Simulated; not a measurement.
# Pb(111) slab, 3 layers: phonon inputs changed

Which inputs matter for the phonons of Pb(111) slab, 3 layers, and which break the run?

Main program and level: unnamed code; DFT LDA, scalar-relativistic, plane waves, PAW; PAW set soft_1.

### 1. The starting structure

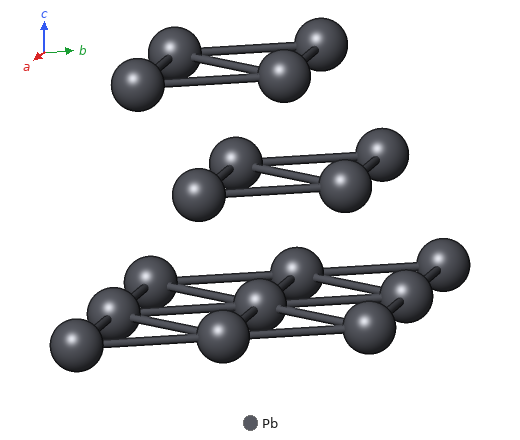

Start, viewed slightly off an axis; lead dark grey. 2×2×1 cells are drawn. Some periodic images of atoms are drawn too.

The cell holds 3 atoms: 3 Pb. Its edges and angles: a = 3.371 Å, b = 3.371 Å, c = 35.232 Å, α = 90.0°, β = 90.0°, γ = 120.0°. It derives from Pb. Vacuum lies along c.

### 2. Modes at Γ

The cell comes from relaxations at this level that are not shown. The zone centre comes first: it holds the modes that light can see, as far as symmetry allows. No field response is asked, since the mesh shows no gap.

input.yaml reads:

```yaml
crystal:
  lattice:
    - [3.3711866045, 0.0, 0.0]
    - [-1.6855933022, 2.9195332404, 0.0]
    - [0.0, 0.0, 35.2315174529]
  atoms:
    - { symbol: Pb, position: [0.0, 0.0, 0.186084142] }
    - { symbol: Pb, position: [0.3333333333, 0.6666666667, 0.2656111822] }
    - { symbol: Pb, position: [0.6666666667, 0.3333333333, 0.3451382223] }
  periodic: [true, true, false]
kpoints:
  mp_grid: { grid: [15, 15, 1] }
hamiltonian:
  xc: lda
  pseudopotentials: { kind: paw, paw: { folder: soft_1 }, xc_functional: pbe }
scf:
  occupations: { method: methfessel_paxton, width: 0.2 }
output:
  eigenvalues: true
phonons:
  method: dfpt
```

On the command line:

```sh
$ dft run input.yaml --threads 4 --pin off --max-ram 16384MiB --backend cpu --events-out ev --progress --plain --runs-dir out
```

Numbers of over 12 decimals in the logs are rounded to 6 here.

The log of the run:

```text
Warning: crystal.symmetry: narrowed to the stabiliser of the run's FFT grids — unitary ops 12 → 6. A phonons.method: dfpt run fills in the rows of the dynamical matrix that it does not solve by its symmetry operations, which is exact only for operations that map its FFT grids onto themselves: filled in by any other, the frequencies could depend on the order in which like atoms are typed, or, by more than the grids' own error, on where the crystal sits among the grids' points. Excluded: 6 operations. The run can therefore solve more perturbations, solve them on more k-points, or both, and cost more. [rest of the remark cut]
Engine: dft, aarch64-unknown-linux-gnu
Pseudopotentials: kind: paw
Pseudopotential: Pb, paw, valence charge 14, recommended cutoff 420 eV (normal), soft_1/Pb.paw
Functional definition: SPW92
  exchange = slater_x
  correlation = pw_c
Crystal: 3 atoms, lattice volume = 346.759 Å³
Basis set: ecut = 420 eV, 6837 PW (Γ), exchange–correlation on 48×48×480 points (8 copies of the dense FFT grid, shifted against one another)
Bands: 26, of which v1, the nominal top of the filled ones, is band 21 counted from 1 (20 counted from 0)
Symmetry: 12 space group operations
k-points: 64 of 225 (irreducible under 2 space group operations, time reversal used)
Non-local potential: Pb, projectors of the file, l = 0: 2, l = 1: 2, l = 2: 2, l = 3: 1
PAW form: soft (Blöchl's): semilocal exchange-correlation on the pseudo side does not see the compensation charge
PAW frozen core: Pb, regenerated for the run's functional, and the local potential with it (the file was generated under x = pbe(κ = 0.804, μ = 0.219515), c = pbe(β = 0.066725))
PAW one-centre angular grid: Pb, 590 points (default); XC on 64 Gauss nodes
Initial density: superposition of atomic densities (neutral atoms: chi_scale 0, normalization atom)
Initial wavefunctions: pseudopotential atomic-orbital guess
Functional: x = slater, c = lda
iter 1 solved again at ethr=1.52e-3 eV; its pass at ethr=3.10e-3 eV (dr2=6.40e-1 eV) is discarded
SCF iter   1: F=—  HF=-34811.986079 eV  |F-HF|=—  |Δ(HF+E_count)|=         —  Δρ=5.91e-3  dr2=6.77e-1  ethr=1.52e-3  ⟨swp⟩=1.1  Hψ=14869  notcnv=0
preconditioner: auto → LDOS  [metal: Δε(μ)=0.008 eV  Ē_g=16.029 eV  σ=0.200 eV  W_gap=0.03  n_scr=20 (ndim 8)  ℏωp=12.9 eV  f_vac=0.702  D(μ)=2.91/eV (n_scr^D=12)  β→1.0]
SCF iter   2: F=—  HF=-34811.878109 eV  |F-HF|=—  |Δ(HF+E_count)|=   1.08e-1  S|Δr|=    0.00e0  Δρ=4.36e-3  dr2=8.74e-2  ethr=1.52e-3  ⟨swp⟩=2.7  Hψ=3630  notcnv=0  defer=8
SCF iter   3: F=—  HF=-34811.853382 eV  |F-HF|=—  |Δ(HF+E_count)|=   2.47e-2  S|Δr|=    0.00e0  Δρ=1.97e-3  dr2=4.69e-2  ethr=2.08e-4  ⟨swp⟩=3.1  Hψ=4679  notcnv=0  defer=11
SCF iter   4: F=—  HF=-34811.843413 eV  |F-HF|=—  |Δ(HF+E_count)|=   9.97e-3  S|Δr|=    0.00e0  Δρ=3.58e-4  dr2=1.14e-3  ethr=1.12e-4  ⟨swp⟩=3.0  Hψ=3432  notcnv=0  defer=11
SCF iter   5: F=—  HF=-34811.843085 eV  |F-HF|=—  |Δ(HF+E_count)|=   3.28e-4  S|Δr|=    0.00e0  Δρ=1.68e-4  dr2=4.04e-4  ethr=2.72e-6  ⟨swp⟩=3.8  Hψ=4611  notcnv=0  defer=11
SCF iter   6: F=—  HF=-34811.843019 eV  |F-HF|=—  |Δ(HF+E_count)|=   6.64e-5  S|Δr|=    0.00e0  Δρ=4.75e-5  dr2=1.18e-5  ethr=9.63e-7  ⟨swp⟩=3.2  Hψ=3329  notcnv=0  defer=11
SCF iter   7: F=—  HF=-34811.843019 eV  |F-HF|=—  |Δ(HF+E_count)|=   4.96e-7  S|Δr|=    0.00e0  Δρ=1.33e-5  dr2=7.88e-7  ethr=2.81e-8  ⟨swp⟩=3.3  Hψ=4131  notcnv=0  defer=11
SCF iter   8: F=—  HF=-34811.842976 eV  |F-HF|=—  |Δ(HF+E_count)|=   4.30e-5  S|Δr|=    0.00e0  Δρ=2.84e-6  dr2=2.05e-8  ethr=1.88e-9  ⟨swp⟩=3.3  Hψ=4211  notcnv=0  defer=11
SCF iter   9: F=—  HF=-34811.842976 eV  |F-HF|=—  |Δ(HF+E_count)|=   4.43e-9  S|Δr|=    0.00e0  Δρ=6.63e-7  dr2=2.36e-9  ethr=4.89e-11  ⟨swp⟩=3.1  Hψ=4085  notcnv=0  defer=11
SCF iter  10: F=—  HF=-34811.842976 eV  |F-HF|=—  |Δ(HF+E_count)|=   7.47e-9  S|Δr|=    0.00e0  Δρ=1.42e-7  dr2=1.12e-10  ethr=5.62e-12  ⟨swp⟩=3.0  Hψ=3661  notcnv=0  defer=11
SCF iter  11: F=-34811.842976 eV  HF=-34811.842976 eV  |F-HF|=7.28e-12  |Δ(HF+E_count)|=   1.60e-9  S|Δr|=    0.00e0  Δρ=2.48e-8  dr2=3.46e-12  ethr=1.00e-12  ⟨swp⟩=17.6  Hψ=15551  notcnv=0
SCF 1 converged in 11 iterations: F = -34811.842976 eV  dr2 = 3.46e-12
  greatest PAW one-centre occupation: 0.979 electrons in one spin orbital (limit 2), on the Pb atom at site 2 (counted from 0), in its partial waves of l = 2
DFPT response loops at Γ: preconditioner auto → none (partly filled bands, converged f_vac=0.709); β = 0.50; Broyden in place of MSR1
SCF converged after 11 iterations
Stability not checked: this state was not tested for a lower state beside it, because cold or Methfessel-Paxton smearing, or corrected tetrahedra, fill the levels in a way that the test cannot read (fill_not_monotonic; see scf.lower_state_search)
Free energy (F): -34811.842976 eV
Harris-Foulkes:  -34811.842976 eV  (|F-HF|=7.28e-12)
Internal energy: -34811.834843 eV  (E = F + TS)
E sigma→0 (E₀):  -34811.840943 eV
Entropy (-TS):   -0.008133 eV (-2.711 meV/atom)
Fermi energy:    -4.313711 eV
--- Per-component energies (eV) ---
  E_band       = -747.727799
  E_kinetic    = 883.179956
  E_local      = -101989.052922  (includes V_loc(G=0)·N_el)
  E_nonlocal   = 927.943415
  E_hartree    = 50331.813233
  E_xc         = -613.717200
  E_vxc        = -417.368020  (∫ρ·V_xc dr)
  E_paw        = -30268.495545  (= ΣΔE_a)
  E_vpaw       = -816.056585  (= ΣTr[D̂ρ^β])
  E_aug_tail   = -0.000025  (compensation charges beyond the density's cutoff)
  E_ewald      = 45916.727116
  E_core_change = -0.232872  (= ΣΔE_core)
  E_smearing   = -0.008133  (= −TS)
  E_closure    = -0.000000  (closes the sum)
  Σ components = -34811.842976   (vs F -34811.842976, Δ=0.00e0)
--- Band table (eV; the first three rows and the last of 64) ---
  k-point 0: bands = [... 17 lower, -13.5118, -7.7775, -4.9861, -1.8943 (-1.8943°), -0.4533 (-0.4613°), 0.1236 (-0.0107°?), 0.7437, 1.1741, ... 1 higher]
  k-point 1: bands = [... 17 lower, -13.4402, -7.6836, -4.9115, -1.8334 (-1.8334°), -0.3789 (-0.3866°), 0.1928 (0.0650°?), 0.8179, 1.2285, ... 1 higher]
  k-point 2: bands = [... 17 lower, -13.2254, -7.4062, -4.6977, -1.6914, -0.4991 (-0.4993°), -0.1300 (-0.1376°), 0.2980, 0.6187, ... 1 higher]
  k-point 63: bands = [... 17 lower, -11.2331, -6.4374, -5.9831, -5.2078, -4.7430, -3.2503, -2.8307, -2.2840, ... 1 higher]
  ° read free of the cell's end (the report's vacuum.weakly_bound_levels)
  °? not known for the slab's own: over its row's bound_up_to_ev there, or no deeper under its free states than its continued_xc_part_ev in size
--- Phonons (Γ-DFPT): 6 representative perturbations + reference, on 64 of 225 k-points (Σ response iterations 25) ---
  ASR residual: 1.247e-4 → 0.000e0 eV/Å²; symmetrization residual: 1.055e-4 eV/Å²
  The last average, over the group as it would stand without the narrowing to the FFT grids, took up to 3.117e-5 eV/Å² of the zone centre's force constants
  ASR residual per site (eV/Å²): 1.25e-4 7.55e-5 6.17e-5
  Γ frequencies (cm⁻¹): 0.00 0.00 0.00 19.26 19.26 33.36 33.36 52.03 72.92
  non-analytic LO–TO correction: not included (Born effective charges unavailable; polar crystals: no LO–TO splitting at Γ)
```

The job ended after 2 min (4 threads of Arm Neoverse V1, shared host; peak memory 1.9 GiB).

In the SCF lines HF is the Harris–Foulkes energy and dr2 the Hartree energy of the density residual, in eV; the loop may stop once dr2 is under the threshold and the program's other checks hold. Hψ counts applications of the Hamiltonian.

This step gave:

```yaml
gap_on_the_k_mesh: 0 eV
sum_rule_residual_before_enforcement: 1.25e-4 eV/Å²
point_group: -3m
area_per_atom: 3.281 Å²
highest_optical_mode_at_the_zone_centre_no_lo_to_term: 72.92 cm⁻¹
lowest_optical_zone_centre_mode: 19.26 cm⁻¹
```

Patterns of degenerate modes are one choice out of their space. Modes at Γ:

```
mode  frequency (cm⁻¹)  symmetry
   1               0.0  acoustic
   2               0.0  acoustic
   3               0.0  acoustic
   4              19.3        Eg
   5              19.3        Eg
   6              33.4        Eu
   7              33.4        Eu
   8              52.0       A1g
   9              72.9       A2u
```

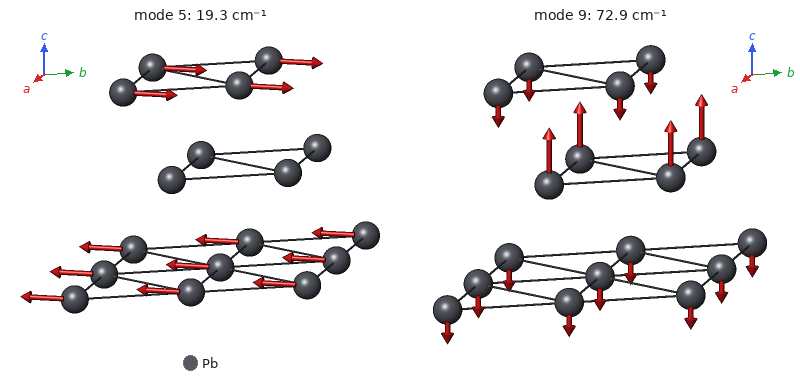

Displacement patterns of modes 5 and 9 at Γ; arrows are exaggerated. 2×2×1 cells are drawn. Some periodic images of atoms are drawn too.

Before it was imposed, the acoustic sum rule was missed by 1.2e-4 eV/Å². Small misses are needed for a sound result but don't prove that mesh and cutoff are converged. The lowest optical mode is real, 19.3 cm⁻¹.

### 3. The dispersion

Stability and thermal properties need the whole zone. Linear response on a 3×3×1 q mesh gives force constants as far as a supercell of that size would.

Changes to input.yaml since step 2:

```diff
@@ -21 +21,10 @@
   method: dfpt
+  qmesh: [3, 3, 1]
+  temperatures: { t_max: 1000, t_step: 50 }
+  qpath:
+    path:
+      - [0.0, 0.0, 0.0]
+      - [0.5, 0.0, 0.0]
+      - [0.33333333, 0.33333333, 0.0]
+      - [0.0, 0.0, 0.0]
+    npoints: 10
```

The log of the run:

```text
[...]
Crystal: 3 atoms, lattice volume = 346.759 Å³
Basis set: ecut = 420 eV, 6837 PW (Γ), exchange–correlation on 48×48×480 points (8 copies of the dense FFT grid, shifted against one another)
Bands: 26, of which v1, the nominal top of the filled ones, is band 21 counted from 1 (20 counted from 0)
Symmetry: 12 space group operations
k-points: 27 of 225 (irreducible under 6 space group operations, time reversal used)
[...]
SCF iter  11: F=-34811.842976 eV  HF=-34811.842976 eV  |F-HF|=2.91e-11  |Δ(HF+E_count)|=   1.01e-9  S|Δr|=    0.00e0  Δρ=2.29e-8  dr2=2.90e-12  ethr=1.00e-12  ⟨swp⟩=16.0  Hψ=6900  notcnv=0
SCF 1 converged in 11 iterations: F = -34811.842976 eV  dr2 = 2.90e-12
[...]
phonons: the bands overlap, so this run is a metal and interpolates without the dipole-dipole term. If the crystal is really an insulator or semiconductor, its LO-TO splitting is missing
NSCF: frozen V_eff on 27 k-points
[...]
DFPT response loops at q = (0, 0, 0) (fractional): preconditioner auto → none (partly filled bands, converged f_vac=0.709); β = 0.50; Broyden in place of MSR1
[...]
SCF converged after 11 iterations
[...]
Free energy (F): -34811.842976 eV
[...]
Internal energy: -34811.834843 eV  (E = F + TS)
E sigma→0 (E₀):  -34811.840943 eV
Entropy (-TS):   -0.008133 eV (-2.711 meV/atom)
Fermi energy:    -4.313710 eV
[...]
--- Band table (eV; the first three rows and the last of 27) ---
  k-point 0: bands = [... 17 lower, -13.5118, -7.7775, -4.9861, -1.8943 (-1.8943°), -0.4533 (-0.4613°), 0.1236 (-0.0107°?), 0.7437, 1.1741, ... 1 higher]
  k-point 1: bands = [... 17 lower, -13.4402, -7.6836, -4.9115, -1.8334 (-1.8334°), -0.3789 (-0.3866°), 0.1928 (0.0650°?), 0.8178, 1.2285, ... 1 higher]
  k-point 2: bands = [... 17 lower, -13.2254, -7.4062, -4.6977, -1.6914, -0.4991 (-0.4993°), -0.1300 (-0.1376°), 0.2980, 0.6187, ... 1 higher]
  k-point 26: bands = [... 17 lower, -11.1944, -6.5607, -6.5607, -6.4001, -5.1556, -4.9599, -4.9599, -1.5803, ... 1 higher]
  ° read free of the cell's end (the report's vacuum.weakly_bound_levels)
[...]
--- Phonons (Γ-DFPT): 6 representative perturbations + reference (Σ response iterations 28) ---
  ASR residual: 6.162e-5 → 0.000e0 eV/Å²; symmetrization residual: 9.499e-5 eV/Å²
[...]
ASR residual per site (eV/Å²): 6.16e-5 5.92e-5 5.68e-5
  Γ frequencies (cm⁻¹): 0.00 0.00 0.00 19.26 19.26 33.36 33.36 52.03 72.92
--- Phonons (arbitrary-q DFPT): 3 irreducible q on the 3×3×1 mesh ---
  q = [0.0000, 0.0000, 0.0000] (star 1, of the zone-centre solve; hermiticity 7.03e-5, symmetrization 4.24e-11, taken by the last average 1.53e-5): -0.00 -0.00 0.00 19.26 19.26 33.36 33.36 52.03 72.92
  q = [0.0000, 0.3333, 0.0000] (star 6, 9 solved perturbations on 120 of 225 k-point pairs; hermiticity 2.17e-5, symmetrization 2.98e-9, taken by the last average 7.83e-6): 17.07 30.51 33.07 39.41 45.65 53.34 68.14 77.81 86.09
  q = [0.3333, 0.3333, 0.0000] (star 2, 6 solved perturbations in 498 linear systems a pass and spin channel, the states on 120 of 225 k-point pairs; hermiticity 4.52e-6, symmetrization 1.70e-6, taken by the last average 8.33e-6): 34.62 34.62 49.51 64.75 64.75 69.15 72.75 81.94 81.94
  sum rule: each row above includes the acoustic sum rule's correction from the zone centre's row sums; it moved no ω² by more than (0.28 cm⁻¹)²
  mesh force constants: q→R imaginary residual 0.00e0; ASR residual 6.162e-5 → 0.000e0 eV/Å²; symmetrization residual 2.665e-15 eV/Å²
  interpolated dispersion: 31 rows × 9 modes
  density of states and harmonic sums: on the 21×21×1 q-mesh, interpolated from the force constants of a 3×3×1 supercell (no non-analytic term)
  largest difference from the sums on the solved wave vectors: F 1.26e-1 eV, S 1.54e-4 and C_V 2.81e-5 eV/K
  zero-point energy: 0.028084 eV/cell   skipped modes (ω ≤ 0): 3   left out of the sums: 7.56e-4 of the cell's modes: C_V's classical limit lies that fraction below 3 k_B per atom; for a crystal, a wire or a layer, F and S can be off by more, and a phonons.interpolated_qmesh denser along its periods is the remedy for the sampling
```

Run time: 8.6 min. Hardware: 4 threads; peak memory 2.6 GiB.

This step gave:

* sum-rule residual before enforcement: 6.16e-5 eV/Å²
* lowest frequency on the path: 0 cm⁻¹
* highest frequency on the path or at a solved wavevector: 97.3 cm⁻¹
* mean frequency: 50.4 cm⁻¹
* lowest mode on the q mesh (acoustic modes at Γ apart): 17.07 cm⁻¹
* zero-point energy per atom: 9.36 meV
* heat capacity at 300 K: 24.78 J/(mol atoms K)
* vibrational entropy at 300 K: 63.82 J/(mol atoms K)

Frequencies (cm⁻¹) solved at each irreducible wavevector; negative means imaginary. Frequencies by wavevector, by row:

```
q in reciprocal lattice units  star  mode 1  mode 2  mode 3  mode 4  mode 5  mode 6  mode 7  mode 8  mode 9
                        0 0 0     1       0       0       0    19.3    19.3    33.4    33.4      52    72.9
                   0 0.3333 0     6    17.1    30.5    33.1    39.4    45.6    53.3    68.1    77.8    86.1
              0.3333 0.3333 0     2    34.6    34.6    49.5    64.8    64.8    69.2    72.8    81.9    81.9
```

Symmetry leaves 3 wavevectors to solve. The lowest mode among them, the acoustic zeros apart, lies at q = (0, 0.333, 0) and is real, 17.1 cm⁻¹.

[end of part 1 of 2]

[Logs are printed without paths, hosts, clocks, repeated set-up lines and the standing remarks that a program may print on its own settings, such as how far it seeks lower states.]

[Hosts, paths, dates, database ids (printed as entryN), source tags and the programs' standing remarks are cut or masked in the printed files.]
